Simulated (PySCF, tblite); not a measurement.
# C₄H₁₄Ge₂Si: geometry, infrared bands and NMR shifts

What infrared bands and NMR shifts should C₄H₁₄Ge₂Si (`C=CCC[SiH2][GeH2][GeH3]`) show?

Programs: tblite 0.8.0 and PySCF 2.14.0, with density-fitted response routines of our own. Each step states its level of theory. These are calculated values for one molecule in the gas phase, unless marked as measured. Atoms count from 0, in the outputs and in this text.

**1. The molecule as given**

21 atoms, charge 0, multiplicity 1; geometry from: force field or distance geometry start.

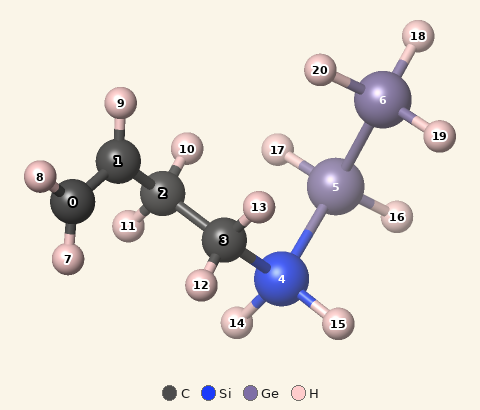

As it starts; carbon dark grey, silicon blue, germanium purple, hydrogen pink, atoms numbered.

**2. Relaxing the molecule with GFN2-xTB**

The job: settings as JSON, then the geometry in Å.

```
{"job": {"kind": "relax", "xc": "GFN2-xTB", "basis": "xTB"}, "charge": 0, "multiplicity": 1}
C      3.359300     1.008500    -0.636100
C      2.310300     1.121400     0.193200
C      1.381000    -0.032400     0.447100
C      0.485200    -0.272500    -0.787400
Si    -0.712300    -1.689900    -0.459300
Ge    -2.116400    -1.146900     1.289700
Ge    -2.882200     1.101100     0.988200
H      3.543900     0.095500    -1.175500
H      4.027200     1.848600    -0.775700
H      2.164100     2.043300     0.752800
H      0.729000     0.222200     1.314800
H      1.949600    -0.946500     0.695400
H      1.104900    -0.545800    -1.647700
H     -0.095700     0.632500    -1.020400
H      0.030200    -2.906300    -0.145400
H     -1.522600    -1.902800    -1.663000
H     -3.313400    -2.119200     1.331600
H     -1.319700    -1.242100     2.621000
H     -3.809200     1.493400     2.177400
H     -3.658400     1.198100    -0.337100
H     -1.663900     2.056700     0.949900
```

The run is started by

```sh
$ OMP_NUM_THREADS=1 python probes_run.py task.json out
```

The driver reads the jobs from task.json and runs them one after another.

Standard output:

```text
step      E/eV     max force
  0    -577.89390    1.347
  1    -577.95379    1.207
  2    -578.02249    0.646
  3    -578.08515    0.334
  4    -578.10207    0.302
  5    -578.13132    0.300
  6    -578.14018    0.302
  7    -578.15378    0.195
  8    -578.16126    0.177
  9    -578.16794    0.154
 10    -578.17172    0.111
 11    -578.17429    0.114
 12    -578.17628    0.111
 13    -578.17809    0.089
 14    -578.17955    0.091
 15    -578.18058    0.072
 16    -578.18123    0.062
 17    -578.18172    0.059
 18    -578.18223    0.060
 19    -578.18278    0.059
 20    -578.18337    0.067
 21    -578.18400    0.090
 22    -578.18467    0.081
 23    -578.18534    0.065
 24    -578.18599    0.073
 25    -578.18673    0.069
 26    -578.18763    0.071
 27    -578.18875    0.091
 28    -578.19000    0.100
 29    -578.19127    0.121
 30    -578.19266    0.119
 31    -578.19440    0.092
 32    -578.19663    0.098
 33    -578.19920    0.122
 34    -578.20195    0.147
 35    -578.20442    0.125
 36    -578.20626    0.089
 37    -578.20762    0.098
 38    -578.20870    0.099
 39    -578.20935    0.129
 40    -578.21070    0.096
 41    -578.21227    0.086
 42    -578.21388    0.093
 43    -578.21502    0.083
 44    -578.21584    0.065
 45    -578.21686    0.073
 46    -578.21782    0.080
 47    -578.21940    0.102
 48    -578.22154    0.134
 49    -578.22413    0.154
 50    -578.22616    0.110
 51    -578.22695    0.108
 52    -578.22846    0.083
 53    -578.22963    0.083
 54    -578.23193    0.074
 55    -578.23322    0.086
 56    -578.23424    0.080
 57    -578.23485    0.067
 58    -578.23554    0.059
 59    -578.23644    0.067
 60    -578.23740    0.067
 61    -578.23799    0.129
 62    -578.23854    0.088
 63    -578.23897    0.083
 64    -578.23944    0.039
 65    -578.23985    0.049
 66    -578.24038    0.044
 67    -578.24076    0.049
 68    -578.24114    0.045
 69    -578.24149    0.049
 70    -578.24179    0.050
 71    -578.24208    0.036
 72    -578.24240    0.034
 73    -578.24275    0.046
 74    -578.24310    0.058
 75    -578.24345    0.094
 76    -578.24383    0.069
 77    -578.24428    0.072
 78    -578.24479    0.045
 79    -578.24522    0.048
 80    -578.24557    0.069
 81    -578.24590    0.043
 82    -578.24627    0.054
 83    -578.24656    0.046
 84    -578.24679    0.030
 85    -578.24699    0.028
 86    -578.24721    0.036
 87    -578.24746    0.037
 88    -578.24771    0.035
 89    -578.24795    0.031
 90    -578.24820    0.037
 91    -578.24848    0.041
 92    -578.24879    0.036
 93    -578.24911    0.040
 94    -578.24944    0.040
 95    -578.24980    0.056
 96    -578.25027    0.064
 97    -578.25092    0.070
 98    -578.25170    0.063
 99    -578.25241    0.053
100    -578.25291    0.042
101    -578.25322    0.033
102    -578.25347    0.034
103    -578.25371    0.032
104    -578.25399    0.041
105    -578.25427    0.033
106    -578.25454    0.038
107    -578.25479    0.042
108    -578.25506    0.045
109    -578.25535    0.035
110    -578.25561    0.041
111    -578.25581    0.028
112    -578.25598    0.034
113    -578.25618    0.036
114    -578.25643    0.029
115    -578.25670    0.027
116    -578.25693    0.025
117    -578.25710    0.029
118    -578.25720    0.029
119    -578.25729    0.024
120    -578.25736    0.023
121    -578.25744    0.029
122    -578.25755    0.027
123    -578.25768    0.027
124    -578.25782    0.026
125    -578.25793    0.028
126    -578.25803    0.027
127    -578.25814    0.021
128    -578.25829    0.030
129    -578.25844    0.034
130    -578.25855    0.025
131    -578.25863    0.024
132    -578.25871    0.027
133    -578.25884    0.030
134    -578.25902    0.043
135    -578.25924    0.042
136    -578.25941    0.031
137    -578.25949    0.027
138    -578.25957    0.025
139    -578.25962    0.016
140    -578.25968    0.011
141    -578.25970    0.011
142    -578.25974    0.012
143    -578.25978    0.015
144    -578.25984    0.022
145    -578.25990    0.034
146    -578.25995    0.025
147    -578.25999    0.019
148    -578.26002    0.014
149    -578.26005    0.013
150    -578.26008    0.018
151    -578.26011    0.013
152    -578.26015    0.015
153    -578.26019    0.016
154    -578.26023    0.015
155    -578.26027    0.013
156    -578.26032    0.013
157    -578.26037    0.014
158    -578.26042    0.014
159    -578.26047    0.012
160    -578.26052    0.015
161    -578.26059    0.016
162    -578.26066    0.018
163    -578.26073    0.014
164    -578.26079    0.015
165    -578.26083    0.015
166    -578.26086    0.010
167    -578.26089    0.011
168    -578.26092    0.013
169    -578.26095    0.013
170    -578.26097    0.011
171    -578.26099    0.009
```

The steps of the relaxation: (not every step is listed)

| step | energy from step 0 (eV) | largest force (eV/Å) |
| --- | --- | --- |
| 0 | 0.0000 | 1.3474 |
| 1 | -0.0599 | 1.2069 |
| 2 | -0.1286 | 0.6456 |
| 3 | -0.1912 | 0.3338 |
| 4 | -0.2082 | 0.3018 |
| 5 | -0.2374 | 0.2999 |
| 6 | -0.2463 | 0.3022 |
| 7 | -0.2599 | 0.1949 |
| 8 | -0.2674 | 0.1767 |
| 23 | -0.2914 | 0.0647 |
| 38 | -0.3148 | 0.0991 |
| 53 | -0.3357 | 0.0828 |
| 68 | -0.3472 | 0.0455 |
| 83 | -0.3527 | 0.0462 |
| 98 | -0.3578 | 0.0627 |
| 113 | -0.3623 | 0.0359 |
| 128 | -0.3644 | 0.0297 |
| 143 | -0.3659 | 0.0150 |
| 158 | -0.3665 | 0.0136 |
| 166 | -0.3670 | 0.0102 |
| 167 | -0.3670 | 0.0114 |
| 168 | -0.3670 | 0.0127 |
| 169 | -0.3670 | 0.0131 |
| 170 | -0.3671 | 0.0108 |
| 171 | -0.3671 | 0.0095 |

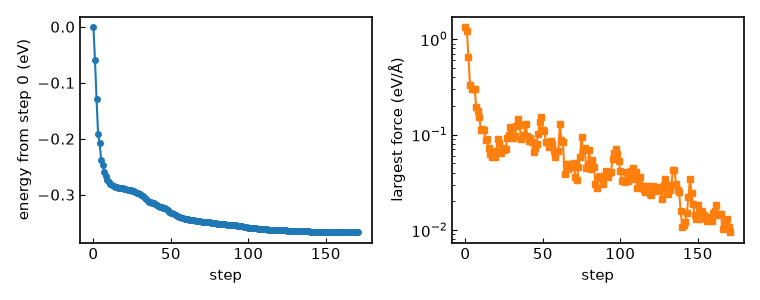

Energy and force, step by step.

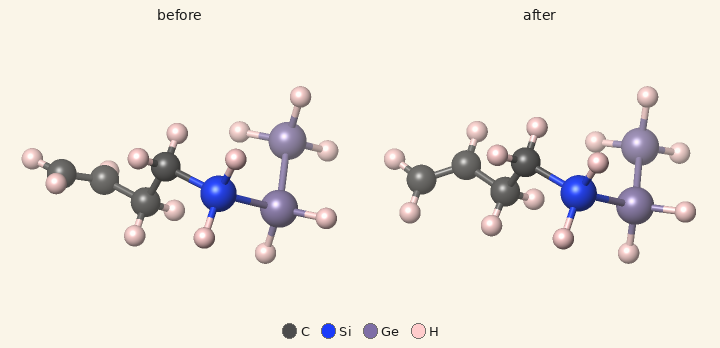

The geometry before (left) and after (right).

Close pairs (by a distance rule), those that changed most:

| bond | before (Å) | after (Å) | change (Å) |
| --- | --- | --- | --- |
| Ge6–H18 | 1.558 | 1.501 | -0.057 |
| Si4–Ge5 | 2.308 | 2.354 | +0.047 |
| Ge6–H20 | 1.549 | 1.505 | -0.044 |
| Ge5–H17 | 1.554 | 1.516 | -0.038 |
| Ge6–H19 | 1.539 | 1.504 | -0.035 |
| Ge5–H16 | 1.543 | 1.514 | -0.028 |
| C0–C1 | 1.342 | 1.320 | -0.022 |
| C3–Si4 | 1.884 | 1.904 | +0.019 |

The end geometry stands in the next job.

**3. Infrared spectrum with GFN2-xTB**

The job: settings as JSON, then the geometry in Å.

```
{"job": {"kind": "ir", "xc": "GFN2-xTB", "basis": "xTB"}, "charge": 0, "multiplicity": 1}
C      3.416578     1.188222    -0.167780
C      2.097293     1.162202    -0.166923
C      1.272735    -0.037679     0.170025
C      0.415078    -0.473683    -1.020123
Si    -0.748168    -1.909418    -0.562569
Ge    -2.057298    -1.146891     1.239730
Ge    -2.640416     1.167287     1.269159
H      3.999451     0.321113     0.098615
H      3.972536     2.072647    -0.428343
H      1.532522     2.045108    -0.440477
H      0.613328     0.212908     1.012625
H      1.921916    -0.859212     0.480031
H      1.068725    -0.746716    -1.849731
H     -0.180938     0.379672    -1.357020
H      0.036927    -3.090670    -0.187963
H     -1.583838    -2.251515    -1.719083
H     -3.357844    -1.907952     1.388703
H     -1.428001    -1.437795     2.587862
H     -3.582455     1.595692     2.356361
H     -3.306457     1.629828     0.002217
H     -1.470595     2.103795     1.408226
```

Standard output:

```text
mode    cm-1     km/mol
  1       9.5      0.09
  2      32.5      0.10
  3      43.3      0.20
  4      47.6      0.23
  5      71.4      0.39
  6      92.2      0.52
  7     126.1      0.45
  8     207.0      2.48
  9     245.6      2.71
 10     258.0     30.40
 11     309.1      3.78
 12     354.3      1.15
 13     366.2     13.11
 14     381.6     23.58
 15     411.9     14.73
 16     445.1     19.49
 17     550.1     32.68
 18     583.3    833.41
 19     613.6     26.19
 20     618.0      8.15
 21     657.8    145.16
 22     740.4     84.19
 23     771.2    192.45
 24     780.9     76.70
 25     811.1    617.06
 26     877.3    117.62
 27     881.2    155.65
 28     886.4    170.04
 29     894.3     33.58
 30     907.4      9.29
 31     949.7      6.42
 32    1023.0     16.13
 33    1053.1     18.21
 34    1070.9      4.57
 35    1177.4      8.92
 36    1216.4      4.48
 37    1258.4      0.38
 38    1288.2      5.05
 39    1327.3      1.06
 40    1417.0      3.09
 41    1465.7      1.11
 42    1474.1      2.14
 43    1719.0     13.62
 44    1842.9    300.73
 45    1898.4    317.11
 46    1911.8    473.91
 47    1988.4    654.88
 48    2003.4    610.65
 49    2214.4    262.10
 50    2217.6    383.48
 51    2880.2     67.19
 52    2941.0     40.01
 53    2977.1     30.87
 54    2982.4     32.28
 55    3046.8     38.52
 56    3095.8     26.94
 57    3123.8     52.33
```

Which atoms move in the most intense modes:

| cm⁻¹ | km/mol | atoms |
| --- | --- | --- |
| 583 | 833.4 | H16 30 %, H17 26 %, H14 24 % |
| 811 | 617.1 | H18 27 %, H19 27 %, H20 26 % |
| 1843 | 300.7 | H17 56 %, H16 38 % |
| 1898 | 317.1 | H20 38 %, H19 31 %, H18 24 % |
| 1912 | 473.9 | H16 60 %, H17 37 % |
| 1988 | 654.9 | H20 51 %, H19 46 % |
| 2003 | 610.6 | H18 72 %, H19 19 % |
| 2218 | 383.5 | H14 86 %, H15 10 % |

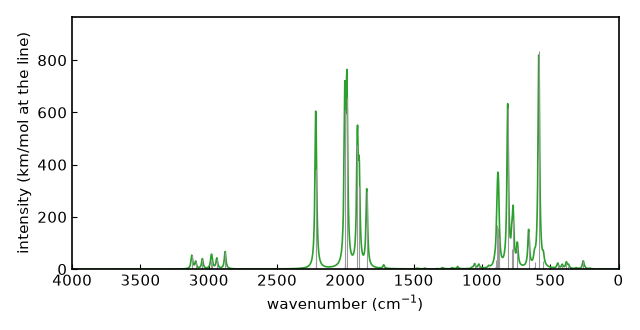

The infrared spectrum from these modes, unscaled. Lines are broadened to a width of 14 cm⁻¹ (Lorentzian).

**4. NMR shieldings: PBE0/pcSseg-1**

Same as in step 3 but for these lines:

```diff
@@ -1,2 +1,2 @@
-{"job": {"kind": "ir", "xc": "GFN2-xTB", "basis": "xTB"}, "charge": 0, "multiplicity": 1}
+{"job": {"kind": "nmr", "xc": "PBE0", "basis": "pcSseg-1"}, "charge": 0, "multiplicity": 1}
 C      3.416578     1.188222    -0.167780
```

Level: GIAO PBE0/pcSseg-1 NMR shielding, non-relativistic, gas phase.

Standard output:

```text
coarse grid: 76576 points
cycle   1  E = -4602.9086384283  dE = -9.324e-01  |g| = 1.203e+00  |ddm| = 4.206e+00
cycle   2  E = -4602.8820917638  dE =  2.655e-02  |g| = 1.162e+00  |ddm| = 1.150e+00
cycle   3  E = -4603.0085220194  dE = -1.264e-01  |g| = 1.135e-01  |ddm| = 7.632e-01
cycle   4  E = -4603.0102914814  dE = -1.769e-03  |g| = 3.614e-02  |ddm| = 1.329e-01
cycle   5  E = -4603.0106180990  dE = -3.266e-04  |g| = 8.981e-03  |ddm| = 3.851e-02
cycle   6  E = -4603.0106363061  dE = -1.821e-05  |g| = 2.892e-03  |ddm| = 1.034e-02
cycle   7  E = -4603.0106384239  dE = -2.118e-06  |g| = 7.797e-04  |ddm| = 3.022e-03
final grid: 158048 points
cycle   8  E = -4603.0106075826  dE =  7.011e-09  |g| = 1.052e-03  |ddm| = 2.783e-03
cycle   9  E = -4603.0106072648  dE =  3.178e-07  |g| = 1.584e-03  |ddm| = 2.011e-03
cycle  10  E = -4603.0106078188  dE = -5.541e-07  |g| = 1.674e-04  |ddm| = 1.194e-03
cycle  11  E = -4603.0106078255  dE = -6.727e-09  |g| = 2.321e-05  |ddm| = 1.597e-04
cycle  12  E = -4603.0106078256  dE = -9.277e-11  |g| = 4.002e-06  |ddm| = 2.424e-05
converged SCF energy = -4603.0106078256

GIAO shielding tensors (ppm)
atom      isotropic    diamagn.    paramagn.     s11        s22        s33       span
  0 C       66.560     252.015    -185.455    -43.987     86.865    156.802    200.789
  1 C       36.571     255.650    -219.079    -87.849     47.251    150.312    238.161
  2 C      149.116     249.993    -100.877    137.873    141.602    167.872     29.999
  3 C      172.492     254.403     -81.910    162.633    170.924    183.921     21.288
  4 Si     411.692     880.428    -468.736    378.180    400.457    456.437     78.257
  5 Ge    1727.806    2758.075   -1030.269   1691.276   1722.641   1769.501     78.224
  6 Ge    1685.409    2756.293   -1070.884   1649.016   1671.885   1735.328     86.312
  7 H       26.337      30.790      -4.453     22.684     25.312     31.016      8.332
  8 H       26.481      27.913      -1.432     23.415     25.127     30.901      7.486
  9 H       25.556      31.979      -6.423     22.146     24.535     29.988      7.842
 10 H       29.499      34.141      -4.642     23.806     29.303     35.388     11.582
 11 H       29.783      33.766      -3.983     25.424     29.359     34.567      9.143
 12 H       30.762      31.875      -1.113     25.677     28.958     37.652     11.974
 13 H       30.970      34.037      -3.067     27.674     29.993     35.242      7.568
 14 H       27.564      28.995      -1.431     23.622     25.247     33.824     10.202
 15 H       27.462      28.707      -1.245     23.368     25.180     33.838     10.471
 16 H       28.446      29.534      -1.088     20.907     22.800     41.633     20.727
 17 H       28.338      30.338      -2.000     21.869     22.560     40.585     18.716
 18 H       28.344      28.995      -0.651     21.150     22.190     41.692     20.542
 19 H       28.498      29.563      -1.066     21.528     23.175     40.790     19.262
 20 H       28.478      30.045      -1.567     20.782     24.453     40.199     19.417
```

Run time: 2 min. Hardware: 1 thread of Arm Neoverse N1, shared host; peak memory 1.2 GiB.

The references, computed at this level on geometries of the same kind, shield at (ppm): ¹H TMS 31.72, ¹³C TMS 186.9, ²⁹Si TMS 349.2, ⁷³Ge GeMe4 1331. Their shielding less the atom's gives the shift. The references are single molecules in the gas phase. Atoms listed in one row are averaged.

| atoms | environment | σ (ppm) | δ (ppm) |
| --- | --- | --- | --- |
| C1 | alkene CH | 36.6 | 150.4 |
| C0 | terminal =CH2 carbon | 66.6 | 120.4 |
| C2 | allylic sp3 CH2 | 149.1 | 37.8 |
| C3 | sp3 CH2 bonded to Si | 172.5 | 14.4 |
| H9 | hydrogen on an alkene CH | 25.56 | 6.16 |
| H7 | hydrogen on a terminal =CH2 carbon | 26.34 | 5.38 |
| H8 | hydrogen on a terminal =CH2 carbon | 26.48 | 5.24 |
| H14, H15 | hydrogen on a silicon bonded to C, Ge | 27.51 | 4.20 |
| H16, H17 | hydrogen on a germanium bonded to Ge, Si | 28.39 | 3.32 |
| H18, H19, H20 | hydrogen on a germanium bonded to Ge | 28.44 | 3.28 |
| H10, H11 | hydrogen on an allylic sp3 CH2 | 29.64 | 2.08 |
| H12, H13 | hydrogen on an sp3 CH2 bonded to Si | 30.87 | 0.85 |
| Si4 | silicon bonded to C, Ge, 2 H | 411.7 | -62.5 |
| Ge6 | germanium bonded to Ge, 3 H | 1685 | -354 |
| Ge5 | germanium bonded to Ge, Si, 2 H | 1728 | -397 |

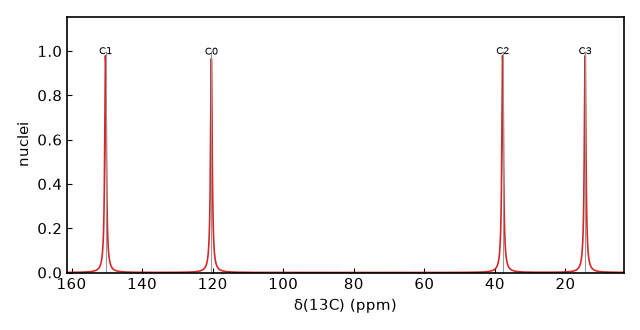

¹³C lines at the computed shifts, without couplings. Lines are broadened to a width of 0.54 ppm (Lorentzian).

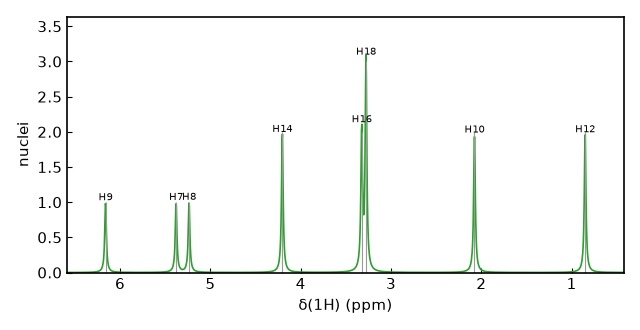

¹H lines at the computed shifts, without couplings. Lines are broadened to a width of 0.02 ppm (Lorentzian).

Charges from the same density, by scheme (e):

| atoms | Mulliken | IAO | Hirshfeld | ESP fit |
| --- | --- | --- | --- | --- |
| C0 | -0.15 | -0.33 | -0.11 | -0.49 |
| C1 | -0.22 | -0.12 | -0.03 | -0.15 |
| C2 | -0.22 | -0.25 | -0.07 | 0.06 |
| C3 | -0.54 | -0.52 | -0.16 | -0.34 |
| Si4 | 0.56 | 0.50 | 0.26 | 0.29 |
| Ge5 | -0.34 | 0.05 | 0.14 | -0.01 |
| Ge6 | 0.01 | 0.21 | 0.20 | 0.20 |

Hirshfeld charges:

C0 -0.11; C1 -0.03; C2 -0.07; C3 -0.16; Si4 0.26; Ge5 0.14; Ge6 0.20; H7 0.04; H8 0.05; H9 0.04; H10 0.03; H11 0.04; H12 0.04; H13 0.04; H14 -0.07; H15 -0.08; H16 -0.07; H17 -0.07; H18 -0.07; H19 -0.08; H20 -0.07

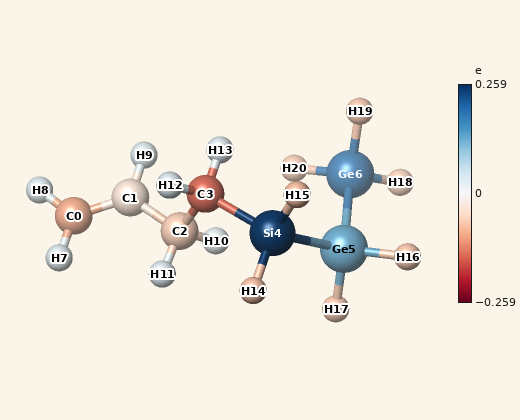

Hirshfeld charges, as colours on the atoms.

Mayer bond orders: C0–C1 2.00, C1–C2 1.05, C2–C3 1.01, C3–Si4 0.91, Si4–Ge5 0.86, Ge5–Ge6 0.91.

**5. Results**

| quantity | value |
| --- | --- |
| strongest single infrared mode (GFN2-xTB) | 583 cm⁻¹, 833 km/mol |
| zero-point energy (GFN2-xTB) | 93.7 kcal/mol |
| ¹³C shifts against TMS (PBE0/pcSseg-1) | 150.4, 120.4, 37.8, 14.4 ppm |
| ¹H shifts against TMS (PBE0/pcSseg-1, means over atoms taken as alike) | 6.16, 5.38, 5.24, 4.20, 3.32, 3.28, 2.08, 0.85 ppm |
| ²⁹Si shifts against TMS (PBE0/pcSseg-1) | -62.5 ppm |
| ⁷³Ge shifts against GeMe4 (PBE0/pcSseg-1) | -354, -397 ppm |

Over 171 steps the energy fell by 0.367 eV; of the close pairs, Ge6–H18 changed most, 1.558 to 1.501 Å. No mode is imaginary among the 57: a minimum at this level. The strongest single mode, at 583 cm⁻¹, has its largest shares on H16, H17 and H14 (the list is cut at 3 atoms). Unscaled tight-binding wavenumbers are off by several per cent, some by more. Its intensities can rank the bands wrongly. The most deshielded carbon is C1 (alkene CH), at 150.4 ppm: the olefinic region. The most deshielded hydrogen is H9 (hydrogen on an alkene CH), at 6.16 ppm: attached to an sp2 carbon and in the plane of the double bond. At PBE0/pcSseg-1: Shielding is most anisotropic at C1 (span 238 ppm, paramagnetic term -219 ppm). Spin-orbit coupling is left out, which matters for shieldings and couplings at and beside the heavy atoms.
